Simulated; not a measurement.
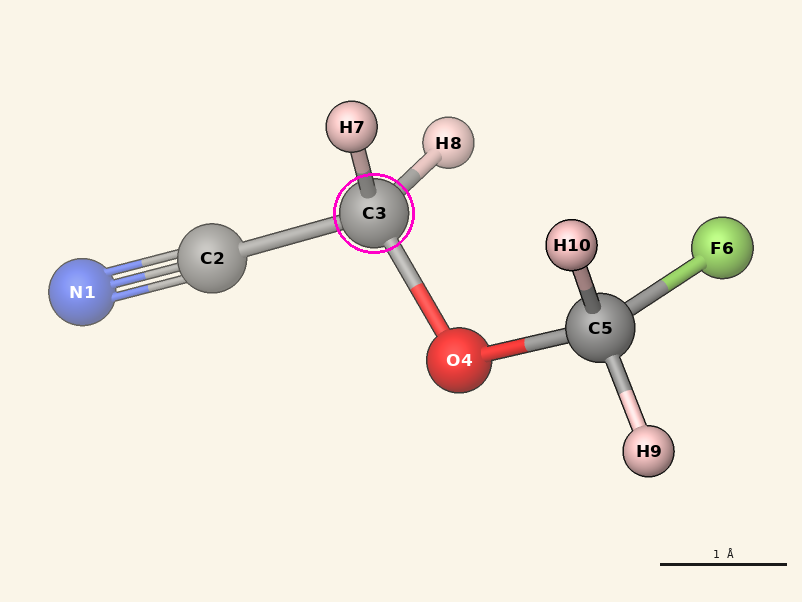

Orthographic view. Distant atoms are faded towards the background colour. The computed structure is the end point of a PBE-D4/def2-SVP optimisation. No frequency run is at hand to confirm it as a minimum.

Which atoms are bonded to the circled atom?

The circled atom is C3; it is bonded to C2, O4, H7, H8.

Which atom is nearest the viewer?

H10, 1.6 Å in front of the mean position.

Of C3 and H7, which is nearer the viewer?

H7; the bond to C3 points away from the viewer, so it looks shorter than its 1.12 Å.

What is the shortest path along bonds from the circled atom to H9?

C3–O4–C5–H9, 3 bonds; through space the two are 3.27 Å apart.

Run time: the calculation behind this (10 atoms in its input) took 7 s (wall time) on 4 threads of Arm Neoverse V2. The host was shared, and the program was a development build.
